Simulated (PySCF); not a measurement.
# C2H2S (ethynethiol) at wB97X/def2-SVPD

What is the vertical electron affinity of C2H2S (ethynethiol) at wB97X/def2-SVPD? 

Program for the calculation: PySCF 2.14.0.

## (1) The structure to begin with

C2H2S has 5 atoms, charge 0, and is taken as a singlet. As SMILES, `C#CS`. The coordinates come from a PBE0-D4/def2-TZVP relaxation.

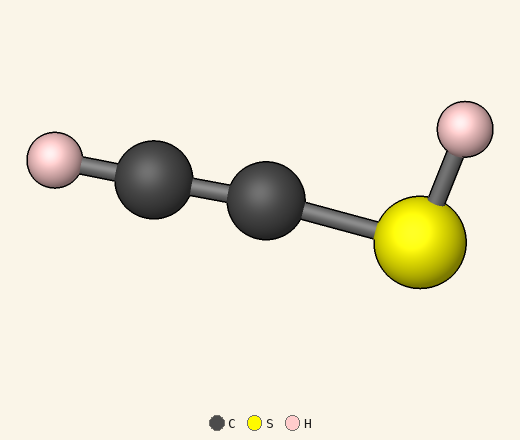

Viewed from a chosen angle; carbon dark grey, sulfur yellow, hydrogen pink.

## (2) The energy at wB97X/def2-SVPD

run.py

```python
# C#CS
from pyscf import gto, dft

system = gto.M(
    atom='''
C       -1.196800      -0.342000       0.001900
C        0.000700      -0.223700       0.026100
S        1.678900      -0.197600       0.083400
H       -2.256800      -0.433400      -0.021800
H        1.823900       1.123100      -0.131000
''',
    max_memory=1860,
    spin=0,
    charge=0,
    verbose=3,
    basis='def2-svpd',
)

mf = dft.RKS(system, xc='wb97x')
mf.conv_tol = 1e-10
mf.grids.level = 5
mf.kernel()
if not mf.converged:
    mf = mf.newton().run(mf.mo_coeff, mf.mo_occ)

e_tot = mf.e_tot
print('E = %.10f Eh' % e_tot)
```

Started as:

```
$ OMP_NUM_THREADS=1 python run.py
```

Log:

```text
converged SCF energy = -475.319334657238
E = -475.3193346572 Eh
```

Wall time 26 s (1 thread of Arm Neoverse V1, shared host); peak memory 0.39 GiB.

## (3) The doublet anion at the same level

calc.py

```python
from pyscf import gto, dft

system = gto.M(
    atom='''
C       -1.196800      -0.342000       0.001900
C        0.000700      -0.223700       0.026100
S        1.678900      -0.197600       0.083400
H       -2.256800      -0.433400      -0.021800
H        1.823900       1.123100      -0.131000
''',
    spin=1,
    verbose=3,
    charge=-1,
    basis='def2-svpd',
    max_memory=1860,
)

mf = dft.UKS(system)
mf.xc = 'wb97x'
mf.conv_tol = 1e-10
mf.grids.level = 5
mf.kernel()
if not mf.converged:
    mf = mf.newton().run(mf.mo_coeff, mf.mo_occ)

e_final = mf.e_tot
print('E(%s) = %.9f' % ('WB97X', e_final))
```

Started as:

```
$ OMP_NUM_THREADS=1 python calc.py
```

Log:

```text
WARN: HOMO -0.00141242578040046 >= LUMO -0.00141242578039913

converged SCF energy = -475.25974346622  <S^2> = 0.75171988  2S+1 = 2.0017191
E(WB97X) = -475.259743466
```

Wall time 54 s (1 thread of Arm Neoverse V1, shared host); peak memory 0.41 GiB.

## (4) Summary of results

At wB97X/def2-SVPD:

| quantity | value |
| --- | --- |
| singlet C2H2S: total energy | -475.31933 Eh |
| singlet C2H2S: dipole moment | 0.90 D |
| singlet C2H2S: HOMO energy | -9.31 eV |
| singlet C2H2S: LUMO energy | 1.77 eV |
| singlet C2H2S: HOMO–LUMO gap | 11.08 eV |
| doublet anion: total energy | -475.25974 Eh |
| doublet anion: HOMO energy (highest over α and β) | 1.52 eV |
| doublet anion: LUMO energy (lowest over α and β) | 5.82 eV |
| doublet anion: ⟨S²⟩ | 0.752 |
| vertical electron affinity (to the doublet anion) | -1.622 eV |

What this shows: The anion lies 1.62 eV (37 kcal/mol) above the neutral: the electron isn't bound at this level, and such a value depends on the basis. Mulliken charges (singlet C2H2S) run from -0.81 on C1 to +1.17 on C2; in a basis this large or diffuse they mean little. The HOMO of this anion lies above zero, so its frontier levels hang on the basis. Mulliken charges (doublet anion) run from -1.71 on S3 to +1.69 on C2; in a basis this large or diffuse they mean little. The HOMO (doublet anion) lies at positive energy, 1.52 eV: either the electron is unbound or self-interaction and a compact basis push the level up; values depend on the basis.
